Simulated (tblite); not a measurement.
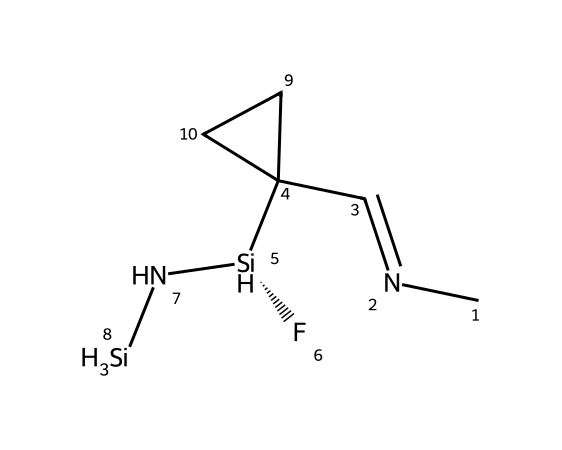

Skeletal drawing with numbered atoms; wedges and dashes mark any stereocentres. The configuration is that of a computed structure (GFN2-xTB).

Give the R/S and E/Z labels.

Answer. Si5: S; N2=C3: E.

Write the isomeric SMILES.

Answer. C/N=C/C1([Si@H](F)N[SiH3])CC1

Run time: the GFN2-xTB harmonic vibrations run behind this (23 atoms in its input) took 2.2 s of wall time on one thread of Arm Neoverse N1, with a peak memory of 0.19 GiB. The host was shared with other jobs.
